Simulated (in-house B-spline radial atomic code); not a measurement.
# Se¹²⁺: excited configurations

Wanted: excitation energies of Se¹²⁺ as differences of total energies (ΔSCF).

The numbers are computed with in-house B-spline radial atomic code version 1 (Dirac-Hartree-Fock, average of configuration, Fermi nucleus, basis-set limit), except any that are marked as measured or tabulated.

### 1 What is computed

- element: selenium (Z = 34)
- charge: +12
- electrons: 22
- configuration: [Ar] 3d4
- Hamiltonian: Dirac-Coulomb
- nucleus: Fermi, rms radius 4.140 fm

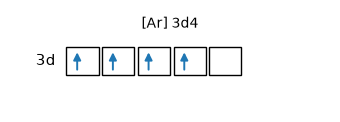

Outer shells as boxes.

The boxes draw the filling by Hund's rule, which heavy ions in jj coupling don't follow; these runs average over all states of the configuration.

Input settings:

```ini
Z = 34
electrons = 22.0
configuration = [Ar] 3d4
hamiltonian = dirac
method = hf
spin_polarised = False
nucleus = fermi
rms_radius = 4.14
mass_number = 80
atomic_mass = 79.916521761
speed_of_light = 137.035999084
```

From the earlier run of the reference: total energy -2365.987957 hartree. Levels, eight at most:

```csv
orbital,occupation,energy (eV),<r> (bohr)
2s1/2,2,-2046.77,0.1944
2p1/2,2,-1865.87,0.1679
2p3/2,4,-1823.62,0.1715
3s1/2,2,-554.44,0.5346
3p1/2,2,-487.94,0.5316
3p3/2,4,-480.55,0.5389
3d3/2,1.6,-382.82,0.5085
3d5/2,2.4,-381.55,0.5107
```

### 2 [Ar] 3d3 7p1

Changes to the settings of step 1:

```diff
@@ -2,3 +2,3 @@
 electrons = 22.0
-configuration = [Ar] 3d4
+configuration = [Ar] 3d3 7p1
 hamiltonian = dirac
```

From the run's result record (rounded, not every field):

```text
{
  "status": "converged",
  "iterations": 9,
  "energy [hartree]": {"total": -2354.14031456, "kinetic": 2413.8173543, "nuclear": -5382.84078538, "coulomb": 686.968398285, "exact_exchange": -72.0852817665},
  "breit [hartree]": {"gaunt": 1.282275, "retardation": -0.1205031, "frequency_dependence": -0.005472344},
  "qed [hartree]": {"self_energy": 0.86829, "uehling": -0.08618027, "wichmann_kroll": 0.0008762807},
  "recoil [hartree]": 0.01215395,
  "total_with_corrections [hartree]": -2352.18887526,
  "orbitals [hartree, bohr; first row names the columns]": [
    ["name", "occ", "eps", "<r>"],
    ["1s1/2", 2.0, -482.75852, 0.044072],
    ["2s1/2", 2.0, -76.835783, 0.19428],
    ["2p1/2", 2.0, -70.190452, 0.16769],
    ["2p3/2", 4.0, -68.636729, 0.17135],
    ["3s1/2", 2.0, -21.603287, 0.52846],
    ["3p1/2", 2.0, -19.146185, 0.52399],
    ["3p3/2", 4.0, -18.866089, 0.53103],
    ["3d3/2", 1.2, -15.384846, 0.49606],
    ["3d5/2", 1.8, -15.336151, 0.49813],
    ["7p1/2", 0.33333, -2.116854, 4.5444],
    ["7p3/2", 0.66667, -2.1074374, 4.565]
  ],
  "sum_r [bohr^k]": {"-1": 158.3194, "1": 11.77656, "2": 26.95642},
  "energy_minus_base [hartree]": 11.8476426,
  "energy_minus_base_with_corrections [hartree]": 11.8470538
}
```

Run time: 1.1 s. Hardware: 1 thread, shared host.

energy_minus_base is the energy less that of the reference run.

### 3 Run with [Ne] 3s2 3p5 3d4 4s1

Changes to the settings of step 2:

```diff
@@ -2,3 +2,3 @@
 electrons = 22.0
-configuration = [Ar] 3d3 7p1
+configuration = [Ne] 3s2 3p5 3d4 4s1
 hamiltonian = dirac
```

Result record:

```text
{
  "status": "converged",
  "iterations": 8,
  "energy [hartree]": {"total": -2356.90335012, "kinetic": 2416.47688552, "nuclear": -5403.24686416, "coulomb": 700.755555767, "exact_exchange": -70.8889272497},
  "breit [hartree]": {"gaunt": 1.274092, "retardation": -0.1192028, "frequency_dependence": -0.005331444},
  "qed [hartree]": {"self_energy": 0.8700163, "uehling": -0.08636583, "wichmann_kroll": 0.0008781425},
  "recoil [hartree]": 0.01215106,
  "total_with_corrections [hartree]": -2354.95711277,
  "orbitals [hartree, bohr; first row names the columns]": [
    ["name", "occ", "eps", "<r>"],
    ["1s1/2", 2.0, -482.15591, 0.044065],
    ["2s1/2", 2.0, -76.069192, 0.19423],
    ["2p1/2", 2.0, -69.421268, 0.16795],
    ["2p3/2", 4.0, -67.865803, 0.17163],
    ["3s1/2", 2.0, -20.843288, 0.53008],
    ["3p1/2", 1.6667, -18.50148, 0.52565],
    ["3p3/2", 3.3333, -18.225091, 0.53276],
    ["3d3/2", 1.6, -14.630784, 0.49976],
    ["3d5/2", 2.4, -14.583215, 0.50185],
    ["4s1/2", 1.0, -8.5991209, 1.1569]
  ],
  "sum_r [bohr^k]": {"-1": 158.9195, "1": 8.372082, "2": 5.253479},
  "energy_minus_base [hartree]": 9.084607,
  "energy_minus_base_with_corrections [hartree]": 9.07881632
}
```

Run time: 0.81 s. Hardware: 1 thread, shared host.

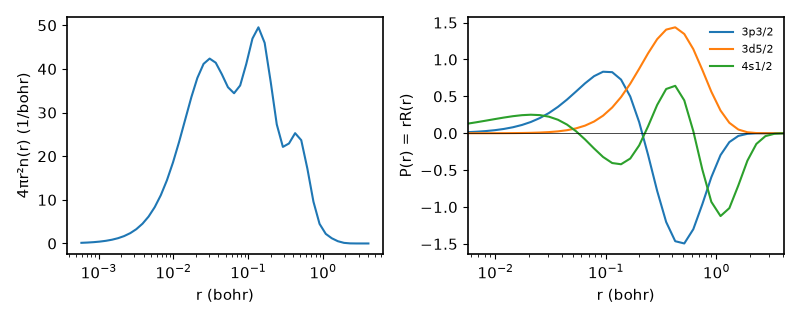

Radial density (left) and the radial functions of 3p3/2, 3d5/2, 4s1/2 (right).

On the record's full grid the radial density has clear maxima near r = 0.030, 0.14, 0.42 bohr.

### 4 [Ar] 3d3 7d1

Changes to the settings of step 3:

```diff
@@ -2,3 +2,3 @@
 electrons = 22.0
-configuration = [Ne] 3s2 3p5 3d4 4s1
+configuration = [Ar] 3d3 7d1
 hamiltonian = dirac
```

Result record:

```text
{
  "status": "converged",
  "iterations": 8,
  "energy [hartree]": {"total": -2353.96443685, "kinetic": 2413.63074319, "nuclear": -5382.31007686, "coulomb": 686.794951356, "exact_exchange": -72.0800545409},
  "breit [hartree]": {"gaunt": 1.28193, "retardation": -0.1204503, "frequency_dependence": -0.005467915},
  "qed [hartree]": {"self_energy": 0.8682822, "uehling": -0.08618049, "wichmann_kroll": 0.0008762823},
  "recoil [hartree]": 0.01215194,
  "total_with_corrections [hartree]": -2352.01329474,
  "orbitals [hartree, bohr; first row names the columns]": [
    ["name", "occ", "eps", "<r>"],
    ["1s1/2", 2.0, -482.77189, 0.044072],
    ["2s1/2", 2.0, -76.842665, 0.19428],
    ["2p1/2", 2.0, -70.197756, 0.16769],
    ["2p3/2", 4.0, -68.643956, 0.17135],
    ["3s1/2", 2.0, -21.610935, 0.52849],
    ["3p1/2", 2.0, -19.153499, 0.52405],
    ["3p3/2", 4.0, -18.873444, 0.53109],
    ["3d3/2", 1.2, -15.393091, 0.49597],
    ["3d5/2", 1.8, -15.344405, 0.49803],
    ["7d3/2", 0.4, -1.9358637, 4.8163],
    ["7d5/2", 0.6, -1.9341053, 4.8209]
  ],
  "sum_r [bohr^k]": {"-1": 158.3037, "1": 12.03762, "2": 29.83679},
  "energy_minus_base [hartree]": 12.0235203,
  "energy_minus_base_with_corrections [hartree]": 12.0226343
}
```

Run time: 0.96 s. Hardware: 1 thread, shared host.

### 5 [Ar] 3d3 6p1

Changes to the settings of step 4:

```diff
@@ -2,3 +2,3 @@
 electrons = 22.0
-configuration = [Ar] 3d3 7d1
+configuration = [Ar] 3d3 6p1
 hamiltonian = dirac
```

Result record:

```text
{
  "status": "converged",
  "iterations": 9,
  "energy [hartree]": {"total": -2355.01245998, "kinetic": 2414.69599504, "nuclear": -5386.9092704, "coulomb": 689.300400205, "exact_exchange": -72.0995848274},
  "breit [hartree]": {"gaunt": 1.282594, "retardation": -0.1205626, "frequency_dependence": -0.005474793},
  "qed [hartree]": {"self_energy": 0.8682829, "uehling": -0.08617905, "wichmann_kroll": 0.0008762686},
  "recoil [hartree]": 0.01215761,
  "total_with_corrections [hartree]": -2353.06076529,
  "orbitals [hartree, bohr; first row names the columns]": [
    ["name", "occ", "eps", "<r>"],
    ["1s1/2", 2.0, -482.63967, 0.044072],
    ["2s1/2", 2.0, -76.722207, 0.19428],
    ["2p1/2", 2.0, -70.076301, 0.16769],
    ["2p3/2", 4.0, -68.522686, 0.17136],
    ["3s1/2", 2.0, -21.497169, 0.52855],
    ["3p1/2", 2.0, -19.040272, 0.5241],
    ["3p3/2", 4.0, -18.760312, 0.53114],
    ["3d3/2", 1.2, -15.277732, 0.49625],
    ["3d5/2", 1.8, -15.229078, 0.49832],
    ["6p1/2", 0.33333, -2.9933501, 3.1988],
    ["6p3/2", 0.66667, -2.9775091, 3.2162]
  ],
  "sum_r [bohr^k]": {"-1": 158.439, "1": 10.4303, "2": 15.28071},
  "energy_minus_base [hartree]": 10.9754971,
  "energy_minus_base_with_corrections [hartree]": 10.9751638
}
```

Run time: 1 s. Hardware: 1 thread, shared host.

### 6 Run with [Ne] 3s2 3p5 3d4 5g1

Changes to the settings of step 5:

```diff
@@ -2,3 +2,3 @@
 electrons = 22.0
-configuration = [Ar] 3d3 6p1
+configuration = [Ne] 3s2 3p5 3d4 5g1
 hamiltonian = dirac
```

Result record:

```text
{
  "status": "converged",
  "iterations": 9,
  "energy [hartree]": {"total": -2351.69500823, "kinetic": 2411.06768101, "nuclear": -5383.36559296, "coulomb": 691.275079453, "exact_exchange": -70.6721757337},
  "breit [hartree]": {"gaunt": 1.271488, "retardation": -0.1189334, "frequency_dependence": -0.005346195},
  "qed [hartree]": {"self_energy": 0.8680923, "uehling": -0.08618955, "wichmann_kroll": 0.0008763598},
  "recoil [hartree]": 0.0121244,
  "total_with_corrections [hartree]": -2349.75289595,
  "orbitals [hartree, bohr; first row names the columns]": [
    ["name", "occ", "eps", "<r>"],
    ["1s1/2", 2.0, -482.67974, 0.044065],
    ["2s1/2", 2.0, -76.534745, 0.19422],
    ["2p1/2", 2.0, -69.90453, 0.1679],
    ["2p3/2", 4.0, -68.348118, 0.17158],
    ["3s1/2", 2.0, -21.221914, 0.52938],
    ["3p1/2", 1.6667, -18.900607, 0.52417],
    ["3p3/2", 3.3333, -18.622673, 0.53118],
    ["3d3/2", 1.6, -15.042208, 0.49745],
    ["3d5/2", 2.4, -14.994184, 0.49951],
    ["5g7/2", 0.44444, -3.3877641, 2.1033],
    ["5g9/2", 0.55556, -3.3874842, 2.1036]
  ],
  "sum_r [bohr^k]": {"-1": 158.3348, "1": 9.299886, "2": 8.565056},
  "energy_minus_base [hartree]": 14.2929489,
  "energy_minus_base_with_corrections [hartree]": 14.2830331
}
```

It took 1.4 s on 1 thread, shared host.

### 7 The excitation energies

| net move | configuration | energy above the reference (eV) | with Breit, QED, recoil (eV) | largest <r> (bohr) |
| --- | --- | --- | --- | --- |
| 3p → 4s | [Ne] 3s2 3p5 3d4 4s1 | 247.20 | 247.05 | 1.16 |
| 3d → 6p | [Ar] 3d3 6p1 | 298.66 | 298.65 | 3.22 |
| 3d → 7p | [Ar] 3d3 7p1 | 322.39 | 322.37 | 4.57 |
| 3d → 7d | [Ar] 3d3 7d1 | 327.18 | 327.15 | 4.82 |
| 3p → 5g | [Ne] 3s2 3p5 3d4 5g1 | 388.93 | 388.66 | 2.10 |

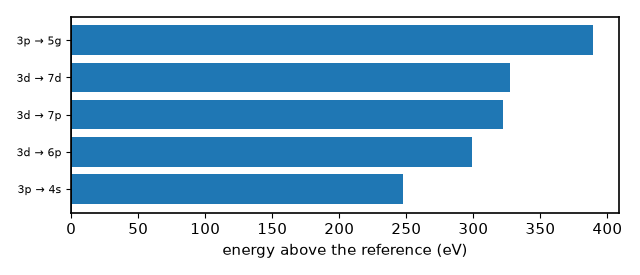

The configurations in order of energy, labelled by the net move of electrons.

Quantum defects of the promoted electron, δ = n − ζ/√(−2ε) with ζ = 13 and ε its orbital energy in hartree:

| promotion | δ |
| --- | --- |
| 3p → 4s | 0.865 |
| 3d → 6p | 0.677 |
| 3d → 7p | 0.673 |
| 3d → 7d | 0.391 |
| 3p → 5g | 0.006 |

What this shows: The energies run from 247.20 eV (3p → 4s) to 388.93 eV (3p → 5g). Of those tabulated, the defect is largest for 4s (0.87) and least for 5g (0.01): low angular momentum penetrates the core, high angular momentum stays outside it. Two partly filled shells share a symmetry and can mix in the average, which may lower the energy, for: 3d → 7d. These are averages over configurations, without correlation, not spectroscopic levels.
